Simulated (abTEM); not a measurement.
# Electron beams through BaIrO₃ along [001]

BaIrO₃, cubic, space group Pm3̄m (No. 221), with a = 4.069 Å. A parallel beam of 300 keV electrons enters along [001]; the intensities behind ever thicker crystals come from a multislice simulation (abTEM), averaged over 3 snapshots of vibrating atoms. Each diffracted beam stands for itself alone; its equivalents by symmetry are as strong.

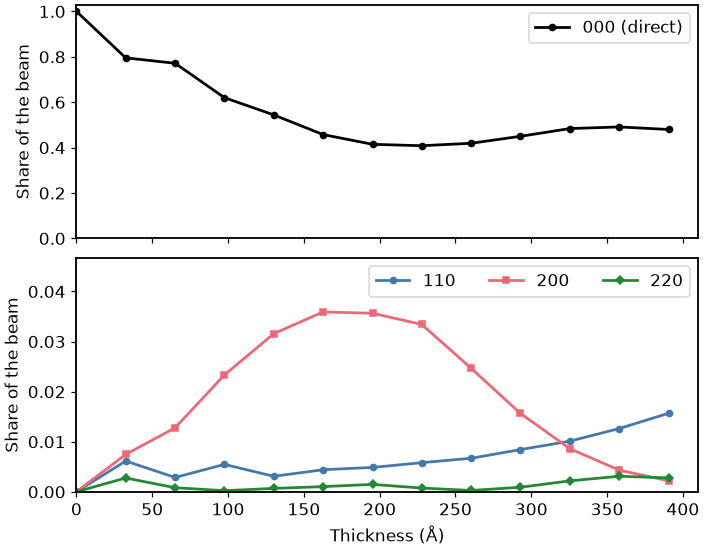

The direct beam falls to 41 % near 228 Å and is back at 49 % near 358 Å. This swing comes from repeated scattering: what leaves the direct beam returns to it further down. The strongest diffracted beam, 200, reaches 3.6 % at 163 Å. The potential includes the change by bonding. With free atoms instead, the largest difference among the thicknesses shown is on 000 at 391 Å: 51.2 instead of 48.0 %. The points lie 33 Å apart, so quicker swings would not show. The structure is taken as given: this run doesn't tell whether it is the form that the compound takes at room conditions.

Run time: 13 s on 1 thread of AMD EPYC 9B14 (Zen 4), shared host (abTEM, diffraction pattern, BaIrO3).
